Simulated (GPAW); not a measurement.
# Work function of honeycomb SnTe monolayer at several levels, part 2 of 2

Aim: the work function of both faces of honeycomb SnTe monolayer, and its spread over functionals and bases. Where a layer proves gapped, the work function hangs on where the smearing puts the Fermi level, and the band edges take its place.

GPAW 26.7.0; GPAW, PAW setups; layer in a repeated cell with vacuum, relaxation of atoms and in-plane cell (the session's first sound run).

So far, upper work function (eV): step 3 (plane waves, PBE) 4.09; step 4 (OptPBE vdW: xc = "optPBE-vdW", GPAW, PAW setups, GPAW) 4.25; step 5 (self-consistent run: xc = "RPBE") 3.97; step 6 (self-consistent run: xc = "vdW-DF2", GPAW, PAW setups, GPAW) 4.38; step 7 (self-consistent run: xc = "revPBE") 3.98.

## 8. Self-consistent run: xc = "LDA"

Level of this step: GPAW, PAW setups; slab in vacuum (GPAW).

The same geometry under LDA, to see how far the functional moves the levels against the vacuum.

The input, run.py:

```python
import json
import numpy as np
from ase import Atoms
from gpaw import GPAW, PW

slab = Atoms(
    ['Te', 'Sn'],
    positions=[
        [2.08763, 1.20529, 7.00000],
        [-0.00000, 2.41059, 8.68563]],
    cell=[[4.17527, -0.0, 0.0], [-2.08763, 3.61589, 0.0], [0.0, 0.0, 15.6856]],
    pbc=[True, True, False])

slab.calc = GPAW(mode=PW(400), xc='LDA', kpts={'size': (9, 9, 1), 'gamma': True},
                 occupations={'name': 'fermi-dirac', 'width': 0.05}, nbands='200%',
                 convergence={'density': 1e-05}, maxiter=200,
                 poissonsolver={'dipolelayer': 'xy'},
                 symmetry={'tolerance': 1e-3}, txt='slab.txt')
result = {}
energy = slab.get_potential_energy()
fermi = slab.calc.get_fermi_level()
v = slab.calc.get_electrostatic_potential().mean((0, 1)) - fermi
n = slab.calc.get_pseudo_density().mean((0, 1))
L = slab.cell[2, 2]
z = np.arange(len(v)) * L / len(v)
low, high = slab.positions[:, 2].min(), slab.positions[:, 2].max()
below, above = np.interp([low - 4.8, high + 4.8], z, v)
slopes = [np.interp(x, z, np.gradient(v, z)) for x in (low - 4.8, high + 4.8)]
eps = np.array([[slab.calc.get_eigenvalues(k, s) for k in range(len(slab.calc.get_ibz_k_points()))]
                for s in range(slab.calc.get_number_of_spins())]) - fermi
top, bottom = eps[eps < 0].max(), eps[eps > 0].min()
dipole = slab.get_dipole_moment()[2]
print(f'energy {energy:.4f} eV, Fermi level {fermi:.4f} eV, dipole {dipole:.5f} e A')
print(f'potential 4.8 A off the faces, from the Fermi level: lower {below:.4f} eV, upper {above:.4f} eV')
print(f'slope of the potential there: lower {slopes[0]:.5f}, upper {slopes[1]:.5f} eV/A')
print(f'nearest levels on the mesh: {top:.4f} and {bottom:.4f} eV')
print('magnetic moment', round(slab.get_magnetic_moment(), 3))
result.update(energy=energy, fermi=fermi, dipole=dipole, below=below, above=above, slopes=slopes, edges=[top, bottom],
              z=z.tolist(), v=v.tolist(), n=n.tolist(), positions=slab.positions.tolist(),
              forces=slab.get_forces(apply_constraint=False).tolist(), moments=slab.get_magnetic_moments().tolist())
json.dump(result, open('result.json', 'w'))
```

The run is started by

```sh
$ OMP_NUM_THREADS=1 OPENBLAS_NUM_THREADS=1 python run.py
```

What it wrote:

```text
energy -8.4053 eV, Fermi level -1.8434 eV, dipole 0.04575 e A
potential 4.8 A off the faces, from the Fermi level: lower 4.8975 eV, upper 4.3466 eV
slope of the potential there: lower -0.00023, upper 0.00052 eV/A
nearest levels on the mesh: -0.8926 and 0.9228 eV
magnetic moment 0.0
```

Run time: 25 s. Hardware: 1 thread of Arm Neoverse N1, shared host; peak memory 0.18 GiB.

Numbers from this step:

| Item | Value |
| --- | --- |
| dipole along the normal | 0.04575 e·Å |
| levels nearest the Fermi level on the mesh | -0.8926, 0.9228 eV from the Fermi level |
| upper work function | 4.347 eV |
| lower work function | 4.898 eV |
| upper ionisation energy | 5.239 eV |

Table of electrostatic potential energy of an electron (without an applied field's), less the Fermi level, planar mean by z:

```
z (Å)  electrostatic potential energy of an electron (without an applied field's), less the Fermi level, planar mean (eV)
    0                                                                                                                4.62
    1                                                                                                                4.90
    2                                                                                                                4.90
    3                                                                                                                4.90
    4                                                                                                                4.89
    5                                                                                                                4.72
    6                                                                                                                1.99
    7                                                                                                               -13.8
    8                                                                                                               -4.24
    9                                                                                                               -8.33
   10                                                                                                                2.97
   11                                                                                                                4.23
   12                                                                                                                4.34
   13                                                                                                                4.35
   14                                                                                                                4.35
   15                                                                                                                4.35
```

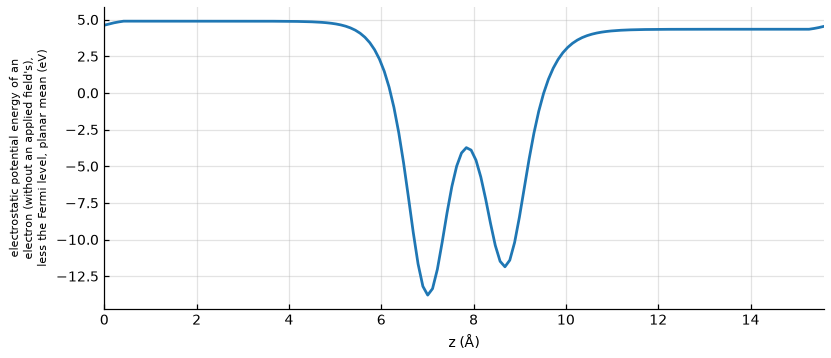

Electrostatic potential energy of an electron (without an applied field's), less the Fermi level, planar mean, plotted against z.

The highest filled level lies 0.893 eV under the Fermi level, so the ionisation energy from the upper face is 4.347 + 0.893 = 5.239 eV, against 5.035 eV in the base run.

## 9. Real-space grid: mode = "fd"

A real-space grid is a second complete basis, so it checks the plane-wave result.

run.py: that of step 8 with these lines changed.

```diff
@@ -3,3 +3,3 @@
 from ase import Atoms
-from gpaw import GPAW, PW
+from gpaw import GPAW
 
@@ -13,3 +13,3 @@
 
-slab.calc = GPAW(mode=PW(400), xc='LDA', kpts={'size': (9, 9, 1), 'gamma': True},
+slab.calc = GPAW(mode='fd', h=0.18, xc='PBE', kpts={'size': (9, 9, 1), 'gamma': True},
                  occupations={'name': 'fermi-dirac', 'width': 0.05}, nbands='200%',
```

What it wrote:

```text
energy -7.6168 eV, Fermi level -4.3604 eV, dipole 0.04449 e A
potential 4.8 A off the faces, from the Fermi level: lower 4.6267 eV, upper 4.0937 eV
slope of the potential there: lower -0.00026, upper 0.00061 eV/A
nearest levels on the mesh: -0.9444 and 0.9625 eV
magnetic moment 0.0
```

Run time: 95 s. Hardware: 1 thread; peak memory 0.4 GiB.

This step gave:

- dipole along the normal: 0.04449 e·Å
- levels nearest the Fermi level on the mesh: -0.9444, 0.9625 eV from the Fermi level
- upper work function: 4.094 eV
- lower work function: 4.627 eV
- upper ionisation energy: 5.038 eV

The highest filled level lies 0.944 eV under the Fermi level, so the ionisation energy from the upper face is 4.094 + 0.944 = 5.038 eV, against 5.035 eV in the base run.

## 10. Atomic orbitals: mode = "lcao"

Atom-centred orbitals end a few angstrom from the surface, which tests how much the density's tail matters.

run.py: that of step 9 with these lines changed.

```diff
@@ -13,4 +13,4 @@
 
-slab.calc = GPAW(mode='fd', h=0.18, xc='PBE', kpts={'size': (9, 9, 1), 'gamma': True},
-                 occupations={'name': 'fermi-dirac', 'width': 0.05}, nbands='200%',
+slab.calc = GPAW(mode='lcao', basis='dzp', h=0.18, xc='PBE', kpts={'size': (9, 9, 1), 'gamma': True},
+                 occupations={'name': 'fermi-dirac', 'width': 0.05}, nbands='120%',
                  convergence={'density': 1e-05}, maxiter=200,
```

What it wrote:

```text
energy -6.8626 eV, Fermi level -4.1684 eV, dipole 0.04366 e A
potential 4.8 A off the faces, from the Fermi level: lower 4.4298 eV, upper 3.9070 eV
slope of the potential there: lower -0.00000, upper -0.00000 eV/A
nearest levels on the mesh: -1.0201 and 1.0049 eV
magnetic moment 0.0
```

The job ended after 27 s (1 thread; peak memory 0.25 GiB).

Numbers from this step:

```
dipole along the normal                    : 0.04366 e·Å
levels nearest the Fermi level on the mesh : -1.020, 1.005 eV from the Fermi level
upper work function                        : 3.907 eV
lower work function                        : 4.430 eV
upper ionisation energy                    : 4.927 eV
```

Table of electrostatic potential energy of an electron (without an applied field's), less the Fermi level, planar mean by z:

```csv
z (Å),"electrostatic potential energy of an electron (without an applied field's), less the Fermi level, planar mean (eV)"
0,4.17
1,4.43
2,4.43
3,4.43
4,4.43
5,4.33
6,1.68
7,-14.2
8,-4.87
9,-8.77
10,2.64
11,3.84
12,3.91
13,3.91
14,3.91
15,3.91
```

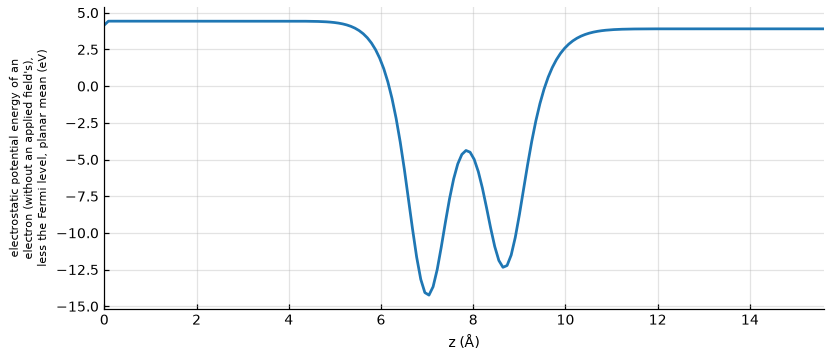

Electrostatic potential energy of an electron (without an applied field's), less the Fermi level, planar mean against z.

The highest filled level lies 1.02 eV under the Fermi level, so the ionisation energy from the upper face is 3.907 + 1.02 = 4.927 eV, against 5.035 eV in the base run.

## 11. Cost and result by level

Times are for 1 thread of Arm Neoverse N1, shared host. The runs compared:

```csv
no.,run,upper ionisation energy (eV),time,memory (GiB)
1,pw,5.035,27 s,0.19
2,optPBE vdW,5.193,39 s,0.35
3,RPBE,4.952,28 s,0.19
4,vdW DF2,5.276,42 s,0.35
5,revPBE,4.950,28 s,0.19
6,LDA,5.239,25 s,0.18
7,fd,5.038,95 s,0.4
8,lcao,4.927,27 s,0.25
```

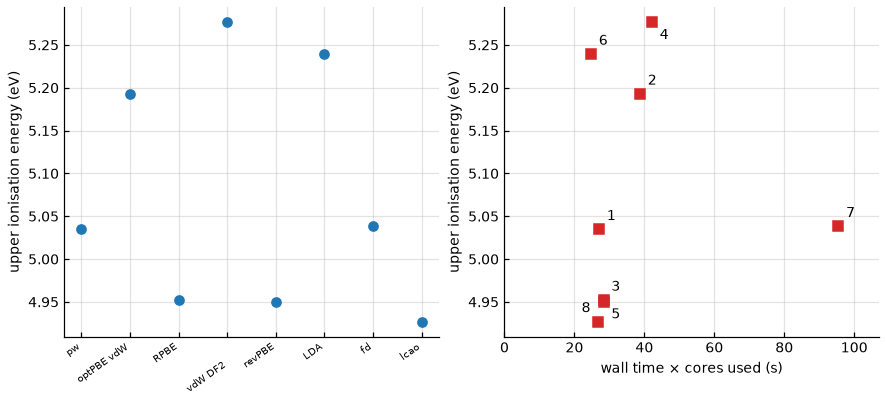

The series as plots; the last panel sets the first result against cost, with the runs numbered as in the table.

## 12. Side by side

Results and costs are gathered.

This step: comparison of work functions, dipole and cost (GPAW 26.7.0).

Ladder, by row:

| step | code | work function, upper (eV) | work function, lower (eV) | dipole (e Å) | wall time (s) | peak memory (GiB) | threads |
| --- | --- | --- | --- | --- | --- | --- | --- |
| pw | GPAW | 4.092 | 4.626 | 0.04439 | 27.1 | 0.19 | 1 |
| optPBE-vdW | GPAW | 4.253 | 4.83 | 0.04797 | 38.79 | 0.35 | 1 |
| RPBE | GPAW | 3.973 | 4.515 | 0.04498 | 28.36 | 0.19 | 1 |
| vdW-DF2 | GPAW | 4.384 | 4.977 | 0.0493 | 42.21 | 0.35 | 1 |
| revPBE | GPAW | 3.978 | 4.517 | 0.04476 | 28.38 | 0.19 | 1 |
| LDA | GPAW | 4.347 | 4.898 | 0.04575 | 24.79 | 0.18 | 1 |
| fd | GPAW | 4.094 | 4.627 | 0.04449 | 95.49 | 0.4 | 1 |
| lcao | GPAW | 3.907 | 4.43 | 0.04366 | 26.8 | 0.25 | 1 |

## 13. Summary of results

| Property | Result |
| --- | --- |
| work function, upper and lower face (Fermi level placed in the gap by the smearing) | 4.092 and 4.626 eV |
| ionisation energy from the upper face (highest filled level on the mesh) | 5.03 eV |
| electron affinity from the upper face (lowest empty Kohn-Sham level on the mesh) | 3.13 eV |
| dipole along the normal | 0.0444 e Å |

What this shows: With plane waves and PBE the ionisation energy from the upper face is 5.03 eV and the Kohn-Sham electron affinity 3.13 eV. The two faces differ by 0.53 eV, the step that the slab's dipole makes (e p/(ε0 A) gives 0.53 eV), so the dipole layer is needed. The levels nearest the Fermi level on the mesh lie 1.90 eV apart, so the slab is gapped there: the smearing puts the Fermi level inside the gap, and from either face the ionisation energy is the work function plus 0.94 eV. Both are Kohn-Sham levels on the mesh, and semilocal gaps are too small, so the affinity tends to come out too large and the ionisation energy too small. Work functions of a gapped slab move with the place of the Fermi level in the gap; over the runs without a planted fault the highest filled level on the mesh lies 4.93 (lcao) to 5.28 eV (vdW-DF2) under the upper vacuum level. With elements this heavy, spin-orbit coupling can move band edges by tenths of an eV. The relaxation of atoms and cell ran in a fully periodic cell without the dipole layer, so the atoms of this polar layer felt a small spurious field. The layer's cell and atoms come from the relaxation; spin-orbit coupling and temperature are left out.

[Logs are printed without paths, hosts, clocks, repeated set-up lines and the standing remarks that a program may print on its own settings, such as how far it seeks lower states.]

[Hosts, paths, dates, database ids (printed as entryN), source tags and the programs' standing remarks are cut or masked in the printed files.]
